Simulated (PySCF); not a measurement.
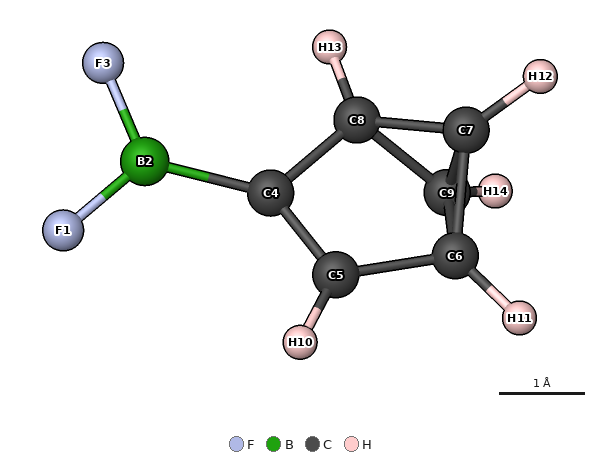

*The input geometry (ball-and-stick view, seen at a tilt; atoms are numbered from 1 in the order of the input).*

# NMR shielding calculation of C$_{6}$H$_{5}$BF$_{2}$

The run: NMR shielding calculation of C$_{6}$H$_{5}$BF$_{2}$. Method and program: GIAO PBE0/pcSseg-1 NMR shielding, non-relativistic, gas phase (PySCF 2.14.0).

The geometry comes from this level: GFN2-xTB, MD frame at 425 fs, 400 K. It belongs to a series of runs on one base structure; here: MD frame at 425 fs, 400 K. Figures and captions count atoms from 1; the log counts them from 0 in places.

Input
```
{"job": {"kind": "nmr", "xc": "PBE0", "basis": "pcSseg-1", "pop": false}, "charge": 0, "multiplicity": 1}
F      1.848200     0.311500    -2.547800
B      1.763400    -0.381200    -1.449700
F      2.761600    -1.193600    -1.390000
C      0.637800    -0.265700    -0.400500
C     -0.246700     0.673700    -0.052100
C     -1.008400     0.276200     1.142100
C     -0.072500    -0.612700     1.904900
C      0.435900    -1.211400     0.687600
C     -1.011200    -1.229400     1.019000
H     -0.315700     1.606700    -0.598700
H     -1.828800     0.892200     1.517200
H     -0.000800    -0.762900     3.003600
H      0.955600    -2.184600     0.635200
H     -1.724700    -2.019200     1.229800
```

The first line tells a small driver script what to run in PySCF; the rest is the geometry in Å.

Machine: 1 CPU thread, shared host.

Command:
```bash
OMP_NUM_THREADS=1 python <driver script> task.json out
```

The program's output
```
coarse grid: 12880 points
cycle   1  E = -455.5020573754  dE =  2.077e+00  |g| = 6.639e-01  |ddm| = 3.694e+00
cycle   2  E = -455.4629193548  dE =  3.914e-02  |g| = 8.675e-01  |ddm| = 1.057e+00
cycle   3  E = -455.5819587896  dE = -1.190e-01  |g| = 3.972e-02  |ddm| = 5.474e-01
cycle   4  E = -455.5821646680  dE = -2.059e-04  |g| = 2.725e-02  |ddm| = 7.060e-02
cycle   5  E = -455.5823369950  dE = -1.723e-04  |g| = 4.840e-03  |ddm| = 2.965e-02
cycle   6  E = -455.5823413370  dE = -4.342e-06  |g| = 1.658e-03  |ddm| = 5.448e-03
final grid: 128528 points
cycle   7  E = -455.6445073637  dE = -7.137e-05  |g| = 8.145e-03  |ddm| = 5.291e-02
cycle   8  E = -455.6444964771  dE =  1.089e-05  |g| = 1.066e-02  |ddm| = 1.952e-02
cycle   9  E = -455.6445240719  dE = -2.759e-05  |g| = 7.029e-04  |ddm| = 1.066e-02
cycle  10  E = -455.6445241315  dE = -5.955e-08  |g| = 4.559e-04  |ddm| = 1.112e-03
cycle  11  E = -455.6445241809  dE = -4.942e-08  |g| = 9.834e-05  |ddm| = 4.773e-04
cycle  12  E = -455.6445241828  dE = -1.888e-09  |g| = 3.704e-05  |ddm| = 1.105e-04
cycle  13  E = -455.6445241830  dE = -2.403e-10  |g| = 5.964e-06  |ddm| = 3.174e-05
```

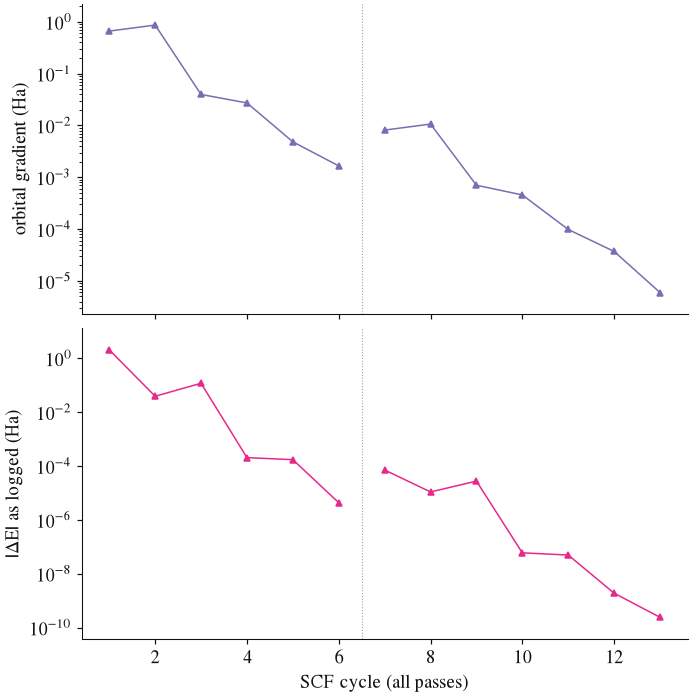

*Convergence of the self-consistent field: orbital gradient and size of the energy change against the SCF cycle. The dotted line marks the change from a coarse to the final integration grid.*

The first 6 cycles use a coarse grid, the final grid takes over at cycle 7, and the field converges after 13 cycles in all.

```
converged SCF energy = -455.6445241830

GIAO shielding tensors (ppm)
atom      isotropic    diamagn.    paramagn.     s11        s22        s33       span
  0 F      255.527     467.212    -211.685    106.049    289.766    370.766    264.717
  1 B       78.919     191.321    -112.402     64.187     83.116     89.454     25.267
  2 F      261.294     466.205    -204.911    119.637    293.566    370.681    251.044
  3 C       52.873     249.874    -197.001    -54.823     50.929    162.512    217.336
  4 C       10.888     247.430    -236.542   -113.122      3.722    142.066    255.188
  5 C      143.846     248.371    -104.524    114.128    128.480    188.931     74.803
  6 C      137.620     248.660    -111.040     38.168    183.923    190.770    152.603
  7 C      149.894     246.514     -96.621    125.618    130.083    193.980     68.362
  8 C      133.524     248.424    -114.900      5.296    190.556    204.720    199.425
  9 H       24.448      30.398      -5.950     22.813     23.876     26.653      3.840
 10 H       28.774      30.068      -1.295     23.568     25.322     37.431     13.863
 11 H       27.474      29.767      -2.293     20.960     24.765     36.698     15.738
 12 H       29.146      29.547      -0.401     22.895     27.358     37.184     14.289
 13 H       27.894      30.818      -2.924     21.093     25.868     36.722     15.629
```

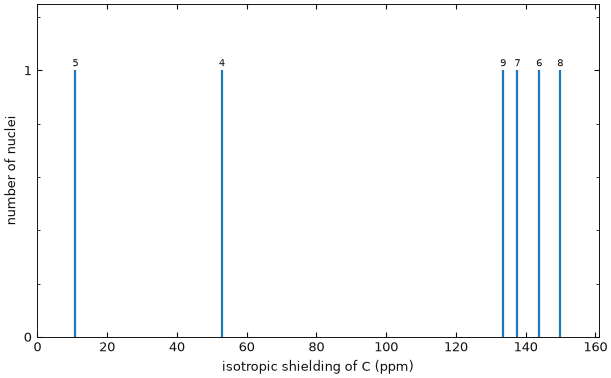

*Isotropic shieldings of the carbon nuclei in this fixed geometry, labelled by atom number; shielding grows to the right, so chemical shift grows to the left.*

The least shielded is C5 (10.9 ppm), the most shielded C8 (149.9 ppm).

Key numbers

- outcome: converged
- total energy: −455.644524 hartree
- HOMO: −6.86 eV
- LUMO: −1.14 eV
- dipole moment: 3.68 D
- isotropic shielding, F: 255.5 to 261.3 ppm
- isotropic shielding, B: 78.9 ppm
- isotropic shielding, C: 10.9 to 149.9 ppm
- isotropic shielding, H: 24.4 to 29.1 ppm
- wall time: 55 s
- peak memory: 0.81 GiB

Hardware: one thread of Intel Xeon at 2.5 GHz. The machine was shared with other jobs.
